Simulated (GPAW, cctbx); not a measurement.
# Bonding in Li3Sc2 as X-rays see it

Question: by how much does bonding change the X-ray structure factors of Li3Sc2, how firmly does DFT give the change, and what does a routine refinement make of it?

The cell comes from substitution in a known structure type and wasn't matched to any measured phase. All numbers below are calculated.

## 1. Relax the structure

The density hangs on the geometry, so cell and atoms are relaxed first, with the symmetry held. The cutoff is set higher than for the density because stress converges slowly with plane waves.

Settings: GPAW 26.7.0, PBE, 670 eV, 5×5×5 k-points, Fermi–Dirac width 0.1 eV, BFGS to 0.03 eV/Å.

```text
cell
1.0
    -2.298500000    3.981118781    0.000000000
    -4.597000000    0.000000000    0.000000000
    -2.298500000    1.327039594    4.956333333
Sc Li
2 3
Direct
0.200533340 0.200533340 0.398399980
0.799466660 0.799466660 0.601600020
0.000000000 0.000000000 0.000000000
0.597166673 0.597166673 0.208499981
0.402833327 0.402833327 0.791500019
```

```console
$ OMP_NUM_THREADS=1 mpirun -n 4 gpaw python run.py > gpaw.log
```

```text
BFGS:    0      -13.383396        0.832036
BFGS:    1      -13.418572        0.797447
BFGS:    2      -13.713854        0.359474
BFGS:    3      -13.765209        0.344628
...
BFGS:   10      -13.827804        0.059243
BFGS:   11      -13.830325        0.048597
BFGS:   12      -13.831440        0.026730
cell  4.9349 4.9349 5.7919  64.78 64.78 60.00
volume 106.354 A^3, largest force 0.018 eV/A, largest stress 0.20 GPa
```

The cell moved far, while the k-mesh and basis were chosen for the start, so the final shape may be somewhat biased.

After 12 steps the volume has changed by +17.3 % and the energy by -0.448 eV; the largest stress left is 0.20 GPa. It took 2.4 min on 4 cores of Intel(R) Xeon(R) Platinum 8488C (Sapphire Rapids) (shared host), peak memory 1.2 GiB.

Relaxed structure: R-3m (no. 166), a = 4.9349 Å, b = 4.9349 Å, c = 15.1279 Å, α = 90.00°, β = 90.00°, γ = 120.00°.

```
atom  mult.    x    y       z
 Sc1      6  2/3  1/3  0.1199
 Li1      3    0    0       0
 Li2      6  1/3  2/3  0.0789
```

## 2. Density and charge transfer

X-rays see the whole electron density, so the PAW density is rebuilt with its core regions. Subtracting spherical free atoms from the same code cancels the cores and leaves the deformation density Δρ, the part due to bonding.

Settings: PBE, 550 eV, 6×6×6 k-points, Fermi–Dirac width 0.1 eV; primitive cell of 5 atoms.

```console
$ OMP_NUM_THREADS=1 mpirun -n 4 gpaw python run.py > gpaw.log
```

```text
|iter:   1|       0s |  -15.101204 | +0.39 |       |
|iter:   2|       1s |  -14.692609 | -0.31 | -0.96 |
|iter:   3|       1s |  -13.757378 | +0.12 | -1.01 |
...
|iter:  16|       9s |  -13.717028c| -7.00 | -6.18c|
|iter:  17|      10s |  -13.717028c| -7.26 | -5.94c|
|iter:  18|      10s |  -13.717028c| -7.56c| -6.53c|
```

```text
gpts.py:43: UserWarning: Initial realspace grid (27,27,32) inconsistent with symmetries.
gpts.py:43: UserWarning: Initial realspace grid (27,27,32) inconsistent with symmetries.
gpts.py:43: UserWarning: Initial realspace grid (27,27,32) inconsistent with symmetries.
gpts.py:43: UserWarning: Initial realspace grid (27,27,32) inconsistent with symmetries.
gpts.py:70: UserWarning: Using symmetrized grid: (32,32,32).
gpts.py:70: UserWarning: Using symmetrized grid: (32,32,32).
gpts.py:70: UserWarning: Using symmetrized grid: (32,32,32).
gpts.py:70: UserWarning: Using symmetrized grid: (32,32,32).
grid (64, 64, 64)  electrons 51.000  moved by bonding 0.484 e
deformation density beyond 0.5 A of the nuclei: max 0.071, min -0.078 e/A^3
atom        x       y       z   Voronoi charge  moment
Sc1    0.2134  0.2134  0.3597      0.154       0.00
Sc2    0.7866  0.7866  0.6403      0.154       0.00
Li3    0.0000  0.0000  0.0000     -0.102       0.00
Li4    0.5878  0.5878  0.2367     -0.103       0.00
Li5    0.4122  0.4122  0.7633     -0.103       0.00
mean inner potential of superposed free atoms 12.497 V
total magnetic moment 0.000 muB
```

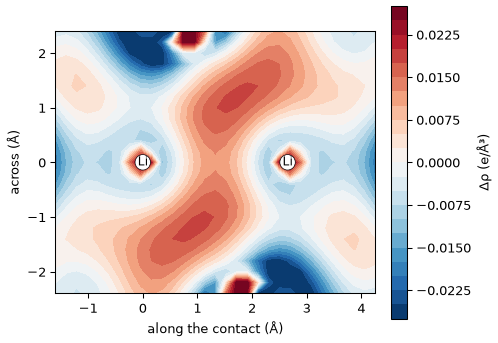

Deformation density in a plane through the shortest contact of the Li atom at the origin; red gains electrons, blue loses them.

Li gains most (-0.10 e) and Sc loses most (+0.15 e), in averages over each element's sites, which isn't the order of electronegativity: valence and coordination count too, and Voronoi cells cut space at the midplane whatever the atoms' sizes. Along the shortest contact from the Li atom at the map's origin, Li–Li at 2.65 Å, Δρ is +0.01 e/Å³ at the midpoint: little piles up between the atoms. At the midpoints of other shortest contacts it is -0.01 (Sc–Li, 2.92 Å) and -0.02 (Sc–Sc, 3.18 Å) e/Å³. Point values carry grid noise of about 0.01 e/Å³. The run needed 18 iterations, 18 s.

## 3. Structure factors

The Fourier components of Δρ, added to those of the free atoms, give the static X-ray structure factors; the Mott–Bethe relation turns them into the Fourier components V of the potential that fast electrons feel.

```text
static structure factors of the conventional cell: F in electrons, V (Mott-Bethe) in volts
   h  k  l      d  |F| table  |F| free   |F| DFT   change   |V| free  |V| DFT  change %
   0  0  3  5.0426    62.379    62.551    62.633    0.082     2.588    2.558     -1.2
   1  0  1  4.1128    19.694    19.729    19.591   -0.138     0.640    0.673      5.2
   1  0 -2  3.7209    80.952    80.998    80.052   -0.946     2.946    3.134      6.4
   1  0  4  2.8322    56.597    56.496    56.276   -0.221     2.105    2.130      1.2
   0  0  6  2.5213    22.502    22.451    22.445   -0.006     0.948    0.948      0.1
   1  0 -5  2.4694    97.306    97.089    96.650   -0.439     3.814    3.853      1.0
   1  1  0  2.4674   105.966   105.730   105.231   -0.499     4.134    4.178      1.1
   1  1  3  2.2163    49.082    49.003    48.973   -0.030     1.456    1.458      0.1
   2  0 -1  2.1159    15.777    15.759    15.829    0.070     0.425    0.420     -1.1
   2  0  2  2.0564    65.472    65.402    65.673    0.271     1.847    1.831     -0.9
   1  0  7  1.9286    68.751    68.719    69.056    0.337     1.851    1.833     -1.0
   2  0 -4  1.8604    47.262    47.225    47.300    0.075     1.369    1.365     -0.3
   1  1  6  1.7635    19.246    19.216    19.324    0.109     0.608    0.603     -0.8
   2  0  5  1.7454    83.096    82.997    83.227    0.230     2.522    2.512     -0.4
```

The largest X-ray change is -0.95 e on 1 0 -2, 1.2 % of |F|. For electrons V goes as (Z − F)/g², so a change of F counts against Z − F, which is small at low angle and wherever the atoms' terms cancel: |V| of 1 0 -2 moves by +6.4 % (2.95 to 3.13 V) against -1.2 % in |F|. The tabulated Hartree–Fock atoms differ from the free DFT atoms by up to 0.24 e, so the choice of reference atom matters too.

## 4. Convergence

Cutoff and k-mesh: one is changed at a time, to find what the result needs.

| run | ΔF 1 0 -2 (e) | ΔF 110 (e) | ΔF 1 0 -5 (e) | q(Li) (e) | moved (e) | time |
| --- | --- | --- | --- | --- | --- | --- |
| 550 eV 6×6×6 | -0.946 | -0.499 | -0.439 | -0.103 | 0.484 | 18 s |
| 250 eV 6×6×6 | -0.956 | -0.519 | -0.456 | -0.104 | 0.465 | 14 s |
| 350 eV 6×6×6 | -0.951 | -0.503 | -0.442 | -0.103 | 0.482 | 14 s |
| 750 eV 6×6×6 | -0.947 | -0.498 | -0.438 | -0.103 | 0.485 | 39 s |
| 550 eV 2×2×2 | -0.737 | -0.315 | -0.435 | -0.084 | 0.439 | 13 s |
| 550 eV 3×3×3 | -0.946 | -0.468 | -0.452 | -0.103 | 0.488 | 11 s |

Within 0.02 e of the base on all three: 350 eV 6×6×6 and 750 eV 6×6×6. The largest error, 0.209 e, comes with 550 eV 2×2×2. Times are from shared hosts.

## 5. What a spherical-atom refinement makes of it

Routine crystallography fits spherical atoms. To see the bias, intensities are simulated from tabulated atoms plus the DFT change ΔF, so that bonding alone can misfit (3530 reflections of the full sphere, merged to the counts below, to 0.5 Å, 1 % proportional noise plus counting noise, assumed isotropic U as listed, Δρ smeared by the mean U) and refined with cctbx over different ranges.

```csv
range,data,R1,GooF,U Sc1 (true 0.0096),U Li1 (true 0.0148),U Li2 (true 0.0148),largest shift (Å),"Δρ max, min (e/Å³)"
all data,368,0.0039,1.11,0.0096,0.0147,0.0146,0.0009,"0.09, -0.10"
"low resolution, d > 0.84",88,0.0033,1.28,0.0097,0.0150,0.0147,0.0005,"0.05, -0.05"
"high order, d < 0.75",249,0.0046,1.06,0.0096,0.0147,0.0147,0.0015,"0.06, -0.08"
"occupancies free, d > 0.7",145,0.0033,1.18,0.0096,0.0143,0.0145,0.0002,"0.05, -0.06"
```

With all data GooF is 1.11, so at this noise the bonding hardly shows; the top residual peak, near noise level, lies 1.33 Å from Li and 1.33 Å from Li, between them. No U is off by more than 3 s.u. at low resolution. With Sc1 held at 1 and the scale free, the other occupancies refine to Li1 0.990(0.008) and Li2 0.997(0.006), within three s.u. of full.

## 6. Answer

Bonding moves 0.48 e in the primitive cell of Li3Sc2 and changes the structure factors of the conventional cell in the table above by at most 0.95 e (1 0 -2, 1.2 %). The shortest bond, Li–Li, has Δρ = +0.01 e/Å³ at its midpoint. Within 0.02 e of the base on all three: 350 eV 6×6×6 and 750 eV 6×6×6. The largest error, 0.209 e, comes with 550 eV 2×2×2. With all data GooF is 1.11, so at this noise the bonding hardly shows. Limits: static density, frozen cores, no spin–orbit coupling.

[Outputs are excerpts: Python notices, other lines and further rows are left out; steps that failed or that the build refused (PBEsol, TPSS) are not shown.]

[Logs are printed without paths, hosts, clocks, repeated set-up lines and the standing remarks that a program may print on its own settings, such as how far it seeks lower states.]
